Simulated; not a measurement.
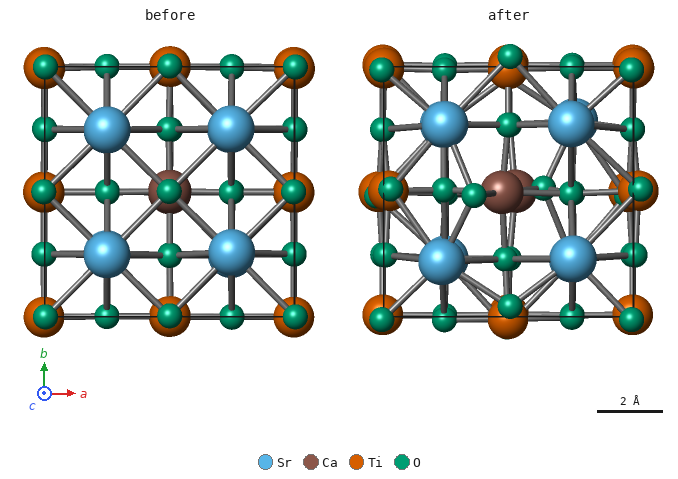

The structure of a defect cell of composition Sr8Ca2Ti6O24 before (left) and after (right) a relaxation, at one scale.

A ball-and-stick model of the cell of the calculation (origin shifted), seen along the c axis.

Computed with DFT, PBEsol, PAW, plane waves.

Input file:
```yaml
crystal:
  lattice:
    - [7.782821, 0.000000, 0.000000]
    - [0.000000, 7.782821, 0.000000]
    - [0.000000, 0.000000, 7.782821]
  atoms:
    - { symbol: Sr, position: [0.000539, 0.997890, 0.997281] }
    - { symbol: Sr, position: [0.999814, 0.002843, 0.497098] }
    - { symbol: Sr, position: [0.001472, 0.499076, 0.003133] }
    - { symbol: Sr, position: [0.000146, 0.496844, 0.499437] }
    - { symbol: Sr, position: [0.499813, 0.007879, 0.999680] }
    - { symbol: Sr, position: [0.497103, 0.998582, 0.504407] }
    - { symbol: Sr, position: [0.498106, 0.502756, 0.998057] }
    - { symbol: Sr, position: [0.494950, 0.498937, 0.495006] }
    - { symbol: Ca, position: [0.251522, 0.247488, 0.246281] }
    - { symbol: Ca, position: [0.251741, 0.251925, 0.749842] }
    - { symbol: Ti, position: [0.249927, 0.751038, 0.246310] }
    - { symbol: Ti, position: [0.254288, 0.751612, 0.752499] }
    - { symbol: Ti, position: [0.746035, 0.249809, 0.249933] }
    - { symbol: Ti, position: [0.749203, 0.247942, 0.749630] }
    - { symbol: Ti, position: [0.748476, 0.748678, 0.249873] }
    - { symbol: Ti, position: [0.751100, 0.743010, 0.752598] }
    - { symbol: O, position: [0.249671, 0.252147, 0.999996] }
    - { symbol: O, position: [0.250970, 0.250935, 0.500221] }
    - { symbol: O, position: [0.251578, 0.753912, 0.999503] }
    - { symbol: O, position: [0.248962, 0.751350, 0.505386] }
    - { symbol: O, position: [0.747340, 0.250460, 0.994033] }
    - { symbol: O, position: [0.751668, 0.249606, 0.497015] }
    - { symbol: O, position: [0.754282, 0.749917, 0.003718] }
    - { symbol: O, position: [0.751399, 0.745445, 0.503819] }
    - { symbol: O, position: [0.001665, 0.252193, 0.251870] }
    - { symbol: O, position: [0.002262, 0.248588, 0.757415] }
    - { symbol: O, position: [0.000968, 0.752294, 0.249670] }
    - { symbol: O, position: [0.000109, 0.751316, 0.749496] }
    - { symbol: O, position: [0.501568, 0.249830, 0.252760] }
    - { symbol: O, position: [0.497242, 0.248235, 0.750009] }
    - { symbol: O, position: [0.499818, 0.751396, 0.250470] }
    - { symbol: O, position: [0.500717, 0.748417, 0.746066] }
    - { symbol: O, position: [0.251913, 0.997911, 0.254422] }
    - { symbol: O, position: [0.251741, 0.994935, 0.752218] }
    - { symbol: O, position: [0.254697, 0.499361, 0.247171] }
    - { symbol: O, position: [0.247160, 0.501195, 0.748711] }
    - { symbol: O, position: [0.747848, 0.001136, 0.250749] }
    - { symbol: O, position: [0.749706, 0.000641, 0.754369] }
    - { symbol: O, position: [0.750478, 0.503113, 0.249349] }
    - { symbol: O, position: [0.752783, 0.499170, 0.751883] }
  symmetry: { detect: false }
kpoints:
  mp_grid: { grid: [1, 1, 1], shift: [0.25, 0.25, 0.25] }
hamiltonian:
  xc: pbesol
scf:
  occupations: { method: fermi_dirac, width: 0.01 }
relax:
  f_tol: 0.03
  max_steps: 80
  escape_saddle: false
  adjacent_minimum: "off"
output:
  forces: true
  eigenvalues: true
  populations: true
```

Command:
```bash
dft run in.yaml --threads 7 --pin off --max-ram 13300MiB --runs-dir r --events-out ev --progress --plain
```

Question: Describe what moved and what it gained.

Answer: After 21 geometry steps the energy has fallen by 7.455 eV per cell of the calculation. Largest force component: 5.8 eV/Å at the start, 0.018 eV/Å at the end. The largest move is that of O18, 1.24 Å along [2 0 1]. By element the largest moves are O 1.24 Å, Ca 0.52 Å, Sr 0.31 Å, Ti 0.24 Å. The lattice vectors keep their values. Some distances before and after: O17–O25 2.751 → 1.460 Å, O18–O30 2.730 → 1.458 Å, Sr2–O18 2.748 → 3.809 Å, Sr7–O17 2.746 → 3.798 Å. Near contacts open: Sr2–O18 (2.75 → 3.81 Å), Sr4–O18 (2.73 → 3.77 Å), Sr5–O17 (2.72 → 3.74 Å), Sr7–O17 (2.75 → 3.80 Å). Among the angles between lasting bonds that change: Ca9–O18–Ca10 179.4° → 121.0°, Ca9–O17–Ca10 178.5° → 121.7°, Ca9–O29–Ti13 177.8° → 129.2°. Cost: 76 s on 7 threads of Arm Neoverse-V2, peak memory 1.1 GiB.

Limits of the set-up: the periodic images lie only 7.8 Å apart, so the values are limited by the cell's size.
